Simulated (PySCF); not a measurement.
# C₄H₅F₂ (doublet): what the fields show

The calculation's input:

```
{"job": {"kind": "epr", "basis": "pcH-1"}, "charge": 0, "multiplicity": 2}
F      1.805052    -0.903630    -0.579116
C      1.464897     0.043151     0.364747
F      2.096963     1.179057    -0.022236
C      0.011020     0.233148     0.454727
C     -1.105306    -0.675310     0.194628
C     -0.988664     0.658213    -0.527608
H      1.919557    -0.287381     1.314209
H     -0.912144    -1.601040    -0.335373
H     -1.885741    -0.764766     0.937491
H     -1.693209     1.430833    -0.253272
H     -0.707001     0.690395    -1.574160
```

Launched as:

```sh
OMP_NUM_THREADS=1 python probes_run.py task.json out
```

Geometry: GFN2-xTB.

Computed with UKS B3LYP, pcH-1 on C F H, non-relativistic, mean-field spin-orbit, GIAO (PySCF 2.14.0, density-fitted response routines).

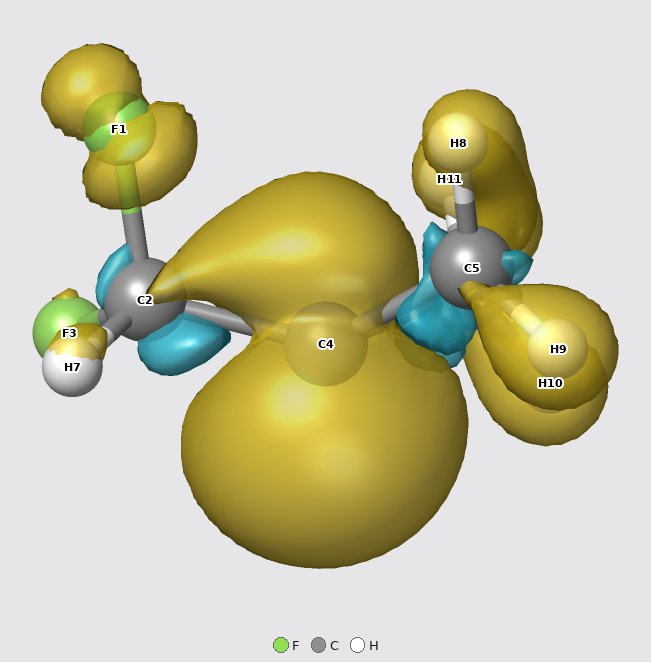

Figure 1. Isosurfaces of the spin density (α minus β) at +0.015 (yellow) and −0.015 e/Å³ (cyan), seen from one side.

Which atoms carry the spin?

The unpaired spin (1 electron) lies mostly on C4 (about 0.7), in electrons by Hirshfeld's partition.

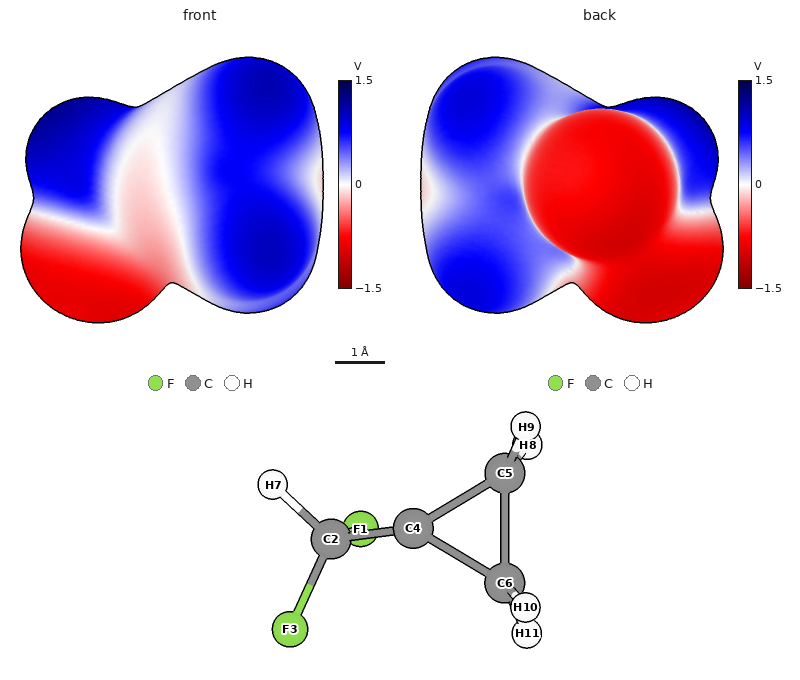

Figure 2. The molecular electrostatic potential painted on the density surface at 0.002 e/bohr³, seen from the front and from behind; red is negative and blue positive. The bare structure is drawn below in the same view.

Describe the electrostatic potential map.

The most negative region (about −1.0 V) lies over F1 and F3, the most positive (about +1.2 V) over H7.

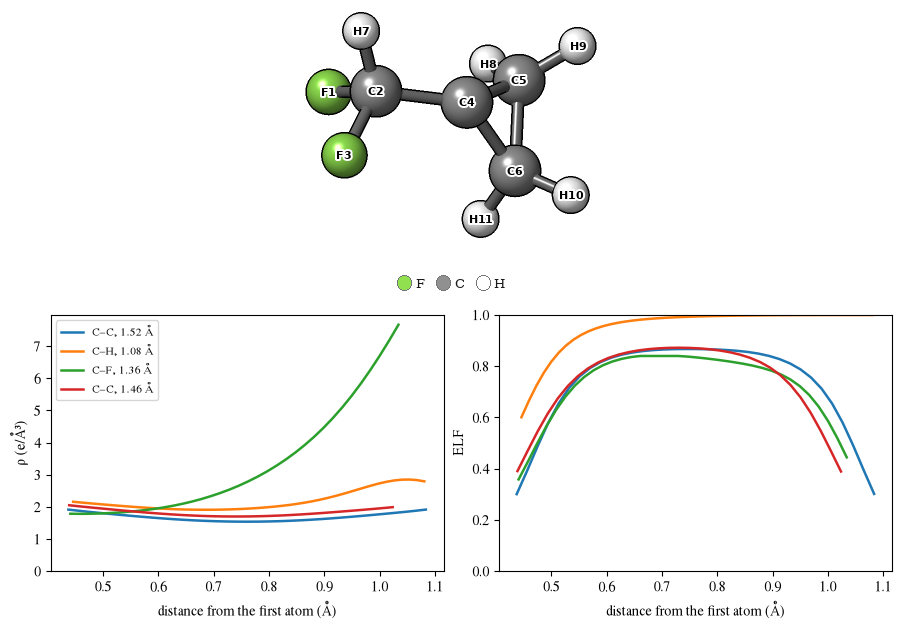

Figure 3. Total electron density and electron localisation function along straight lines between neighbouring atoms. The curves leave out the atomic cores. The structure is drawn too.

Compare the contacts.

C–C (1.52 Å): ρ at the midpoint is about 1.5 e/Å³; the ELF peaks at about 0.85 between the atoms; localised, covalent bonding.
C–H (1.08 Å): the density is about 2 e/Å³ at the midpoint; the ELF climbs to about 1 towards the hydrogen, as it does in any bond to H: a covalent bond by its length.
C–F (1.36 Å): ρ at the midpoint is about 2.2 e/Å³, with its minimum of 1.8 e/Å³ about 0.5 Å from C; the ELF peaks at about 0.85 between the atoms (a polar covalent bond).
C–C (1.46 Å): ρ is about 1.7 e/Å³ halfway; the ELF peaks at about 0.85 between the atoms; a covalent bond.

The PySCF run behind this (11 atoms in its input) took 58 s (wall time) on one thread of Intel Xeon at 2.5 GHz, with a peak memory of 0.79 GiB. The host was shared with other jobs.
